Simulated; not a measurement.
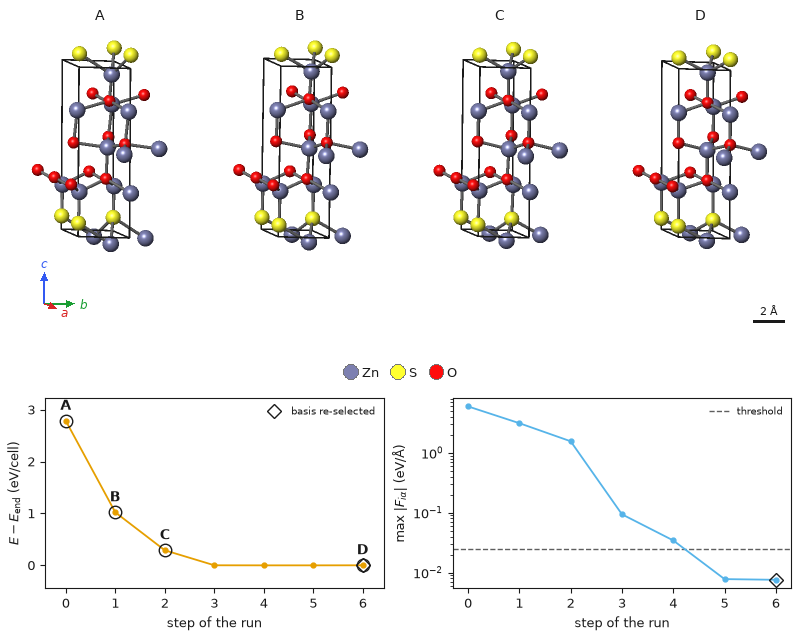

Frames of a relaxation of a crystal of Zn4SO3 (a generated structure, set up in P1) (coarse preliminary run), marked on the history of the run. The picture is a ball-and-stick view of the cell of the calculation, reduced to other axes, seen slightly off an axis. Lengths and directions refer to the drawn axes.

Computed with an electronic-structure code, DFT PBE, scalar-relativistic, plane waves, PAW.

The input:
```yaml
crystal:
  lattice:
    - [3.4148608188, -0.0159748671, 0.0135809114]
    - [-1.7212650501, 2.9676070691, 0.0187928641]
    - [0.0440354805, 0.0957855709, 11.1942372139]
  atoms:
    - { symbol: Zn, position: [0.5779177907, 0.3177519403, 0.0513292352] }
    - { symbol: Zn, position: [0.6492122381, 0.3176509549, 0.4820677359] }
    - { symbol: Zn, position: [0.0156599854, -0.0215969994, 0.2542015603] }
    - { symbol: Zn, position: [-0.0262848037, -0.0073240716, 0.7366194963] }
    - { symbol: S, position: [-0.0575133519, -0.0753607017, 0.9182940356] }
    - { symbol: O, position: [0.6810125883, 0.4067202004, 0.2102921028] }
    - { symbol: O, position: [0.7141992275, 0.370478952, 0.6693949224] }
    - { symbol: O, position: [0.1124629923, 0.0250130583, 0.4478009115] }
basis:
  ecutwfc: 420
kpoints:
  mp_grid: { grid: [6, 6, 2] }
hamiltonian:
  xc: pbe
scf:
  occupations: { method: gaussian, width: 0.2 }
  lower_state_search: "off"
output:
  forces: true
  stress: true
  eigenvalues: true
relax:
  adjacent_minimum: "off"
  f_tol: 0.025
  max_steps: 60
  cell: { stress_tol: 0.25 }
```

Launched with:
```bash
dft run input.yaml --threads 4 --pin off --max-ram 8192MiB --backend cpu --events-out ev --progress --plain --runs-dir out
```

Q: What happens along the run?

A: The largest moves relative to the cell, 0.36 Å, are those of Zn1 and O8. O8 goes roughly along [1 3 0]. By element the largest moves are O 0.36 Å, Zn 0.35 Å, S 0.30 Å. The drawn cell changes as follows: a 3.403 → 3.423 Å (+0.6 %), b 3.415 → 3.424 Å (+0.3 %), c 11.195 → 11.099 Å (−0.9 %), α 89.5° → 90.0°, β 88.9° → 89.9°, γ 60.4° → 60.0°; the volume changes by −0.4 %. Some distances before and after: Zn1–S5 2.702 → 2.247 Å, Zn2–O8 1.635 → 2.053 Å, Zn4–S5 2.040 → 2.356 Å, Zn3–O6 1.777 → 2.056 Å. Among the angles between lasting bonds that change: S5–Zn1–O6 138.9° → 118.5°, Zn1–S5–Zn4 134.5° → 118.3°, Zn1–S5–Zn1 83.3° → 99.2°. Within 0.06 Å the space group is P1 at the start and P3m1 at the end; at a tighter tolerance it can be lower. Over 5 accepted moves (6 points after the start) the energy falls by 2.785 eV per cell of the calculation. Largest force component: 6 eV/Å at the start, 0.0076 eV/Å at the end. Pressure: 7.08 GPa at the start and 0.03 GPa at the end. The SCF was repeated once at an unchanged geometry on a basis and grid sized afresh for the cell, which shifted the energy by 1.1 meV per cell of the calculation at most. Cost: 42 s on 4 threads of Intel(R) Xeon(R) Platinum 8259CL CPU @ 2.50GHz (Skylake/Cascade Lake), on a shared host, peak memory 0.58 GiB. Energy changes below include the shifts from bases selected anew. From step 0 to 1: S5 moves most (0.17 Å), volume −0.3 %, energy −1.764 eV per cell of the calculation. From step 1 to 2: Zn1 moves most (0.20 Å), volume −1.0 %, energy −0.731 eV per cell of the calculation. From step 2 to 6: Zn2 moves most (0.13 Å), volume +0.9 %, energy −0.289 eV per cell of the calculation.

| step | E − E(0), meV/atom | largest force component, eV/Å | pressure, GPa | volume, Å³/atom | note |
| --- | --- | --- | --- | --- | --- |
| 0 | 0.00 | 5.9732 | 7.08 | 14.141 |  |
| 1 | -220.52 | 3.1329 | 3.05 | 14.095 |  |
| 2 | -311.93 | 1.5622 | 1.77 | 13.956 |  |
| 3 | -348.07 | 0.0940 | 0.32 | 14.032 |  |
| 4 | -348.22 | 0.0344 | 0.05 | 14.077 |  |
| 5 | -348.22 | 0.0078 | 0.00 | 14.082 |  |
| 6 | -348.09 | 0.0076 | 0.03 | 14.082 | same geometry, new basis |
